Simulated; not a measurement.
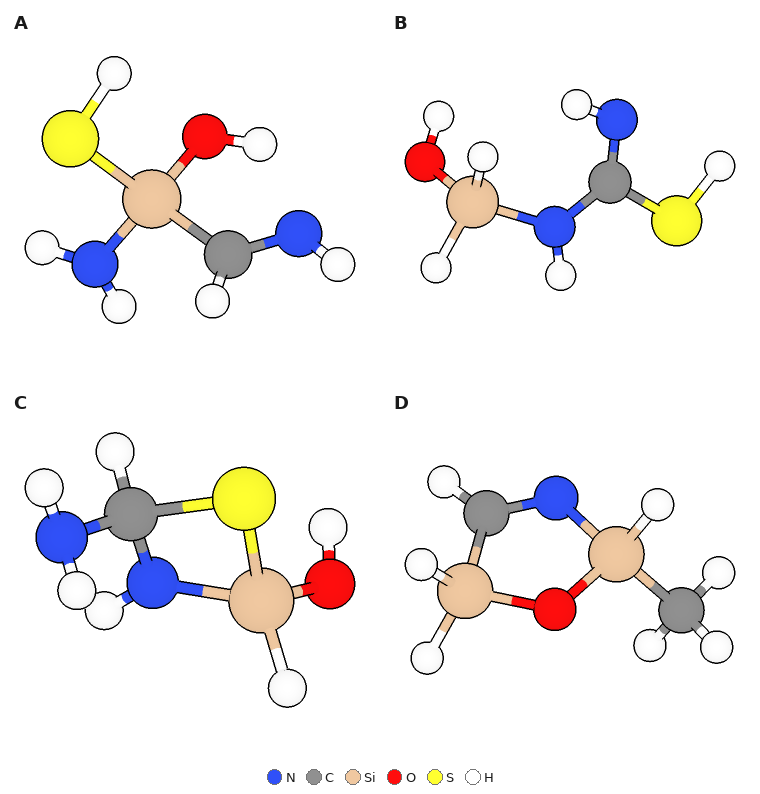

(Drawn from a calculation with the program.)

```xyz
12
charge 0, multiplicity 1
N    -1.0619    0.6414    1.7312
C     0.0590    0.2225    0.9788
N     0.0704    0.7788   -0.3463
Si    0.1460   -0.5968   -1.3576
O     1.4443   -0.7712   -2.3373
S     0.1555   -1.6278    0.4984
H    -1.9296    0.3651    1.2880
H    -1.0415    0.2930    2.6802
H     0.9634    0.4254    1.5604
H    -0.0604    1.7711   -0.4501
H    -0.9731   -0.8103   -2.2988
H     2.3049   -0.7463   -1.9128
```

### Which picture belongs to the input above?

C. The file holds CH6N2OSSi, `N[C@@H]1N[Si@@H](O)S1`.

Time and hardware: 4 timed runs behind this took 2.7 to 31 s of wall time each, on 2 threads of AMD EPYC 7R13, plus one NVIDIA H100 GPU for 3 of the runs. Shared hosts and GPUs; development build.
